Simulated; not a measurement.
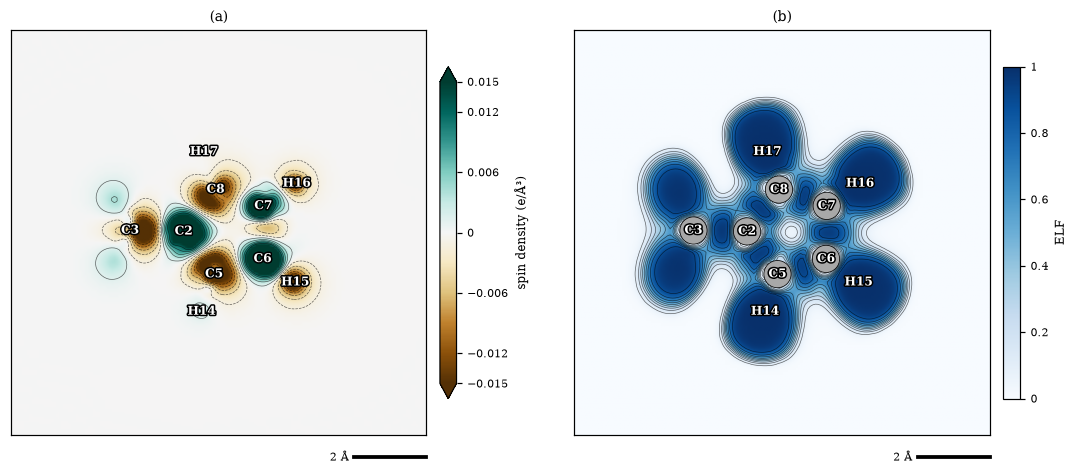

*C10H18HfO3 (Hf(C5H4Et)(OMe)3) (charge +1, doublet). (a) spin density (α minus β); (b) electron localisation function on the plane of atoms C5, C2 and C8. Grey discs cover the atomic cores in the ELF map.*

Geometry: PBE-D4/def2-SVP; core potentials replace the inner electrons of Hf.

The calculation used an electronic-structure code, UKS PBE0-D4/def2-SVP.

Input file:

```
crystal:
  periodic: [false, false, false]
  atoms:
    - {symbol: Hf, position_ang: [-0.684871, 0.119758, -0.763655]}
    - {symbol: C, position_ang: [0.697451, -0.148327, 1.471614]}
    - {symbol: C, position_ang: [2.157543, -0.431776, 1.532221]}
    - {symbol: C, position_ang: [2.643119, -0.572932, 2.997088]}
    - {symbol: C, position_ang: [-0.368391, -1.133317, 1.456422]}
    - {symbol: C, position_ang: [-1.593359, -0.451662, 1.590333]}
    - {symbol: C, position_ang: [-1.312778, 0.986923, 1.647411]}
    - {symbol: C, position_ang: [0.071331, 1.163387, 1.560333]}
    - {symbol: H, position_ang: [2.381319, -1.369264, 0.981499]}
    - {symbol: H, position_ang: [2.717039, 0.392196, 1.042232]}
    - {symbol: H, position_ang: [2.126796, -1.406350, 3.512407]}
    - {symbol: H, position_ang: [2.461234, 0.356301, 3.571827]}
    - {symbol: H, position_ang: [3.731091, -0.779574, 3.006048]}
    - {symbol: H, position_ang: [-0.226540, -2.221252, 1.415739]}
    - {symbol: H, position_ang: [-2.590862, -0.907531, 1.662972]}
    - {symbol: H, position_ang: [-2.070021, 1.773817, 1.758534]}
    - {symbol: H, position_ang: [0.613700, 2.117650, 1.581353]}
    - {symbol: O, position_ang: [0.959297, 0.928898, -1.408321]}
    - {symbol: C, position_ang: [2.123938, 1.425195, -1.997746]}
    - {symbol: H, position_ang: [2.350429, 0.878879, -2.940852]}
    - {symbol: H, position_ang: [2.992507, 1.275511, -1.312667]}
    - {symbol: H, position_ang: [2.031193, 2.511073, -2.215388]}
    - {symbol: O, position_ang: [-2.239329, 1.192095, -1.233340]}
    - {symbol: C, position_ang: [-3.311474, 1.893357, -1.794397]}
    - {symbol: H, position_ang: [-3.922577, 1.230524, -2.444288]}
    - {symbol: H, position_ang: [-2.949448, 2.764416, -2.382001]}
    - {symbol: H, position_ang: [-3.971559, 2.281588, -0.984907]}
    - {symbol: O, position_ang: [-0.862249, -1.562599, -1.657980]}
    - {symbol: C, position_ang: [-0.966372, -2.817025, -2.283652]}
    - {symbol: H, position_ang: [-0.092543, -2.993621, -2.946128]}
    - {symbol: H, position_ang: [-1.891073, -2.866996, -2.896795]}
    - {symbol: H, position_ang: [-1.004549, -3.629332, -1.525937]}
basis:
  gaussian: {orbitals: def2-SVP, initial_orbitals: start.molden}
total_charge: 1
magnetization: {spin_polarized: true, initial_magnetization: 1}
hamiltonian: {xc: pbe0, dispersion: d4}
scf: {omitted_lower_state_checks: [starts]}
output: {orbitals: {seedname: orbitals}}
```

Command:

```sh
dft run in.yaml --threads 4 --pin off --events-out ev --progress --plain --max-ram 6963MiB
```

What do the fields say about this system?

- The section cuts through C and H sites.
- C–C (1.40 Å): the ELF peaks at about 0.95 between the atoms; a covalent bond.
- C–H (1.10 Å): the ELF climbs to about 1 towards the hydrogen, as it does in any bond to H (an ordinary covalent bond to hydrogen).
- C–C (1.45 Å): the ELF peaks at about 0.95 between the atoms; a covalent bond.
- The unpaired spin (1 electron) lies mostly on C2 (about 0.3), C6 (about 0.2), C7 (about 0.1), O23 (about 0.1) and O18 (about 0.1), in electrons by Hirshfeld's partition.

Time and hardware: the PBE0-D4/def2-SVP single point behind this (32 atoms in its input) needed 32 s on 4 threads of Intel Xeon at 2.8 GHz. The host was shared, and the program was a development build.
